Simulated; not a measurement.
# States layer by layer in Au(311)

The density of states of Au(311), projected onto the atoms of each layer (PBE, 22 × 12 k-points in the plane). Symbols along the top name the layers, the dashed line is the Fermi level. The brightest or darkest 1 % of values share one colour.

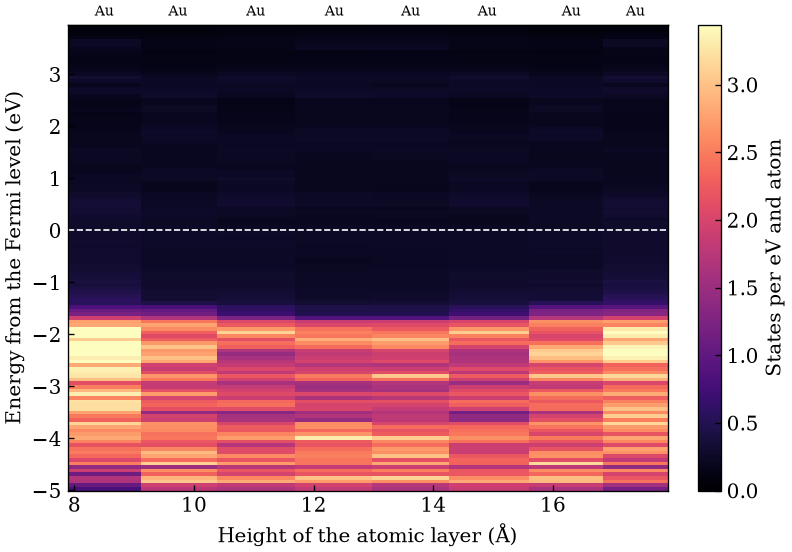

Within 1 eV of the Fermi level the lowest layer holds 0.30 states per eV and atom, the topmost 0.29 and the middle one 0.22. Spin–orbit coupling is left out.

Values given without a source come from calculations.

Run time: 3.6 min on 4 threads of Arm Neoverse V1, shared host (SCF and DOS, PBE, Au, 8 atoms, k-mesh 22×12×1, cutoff 420 eV).
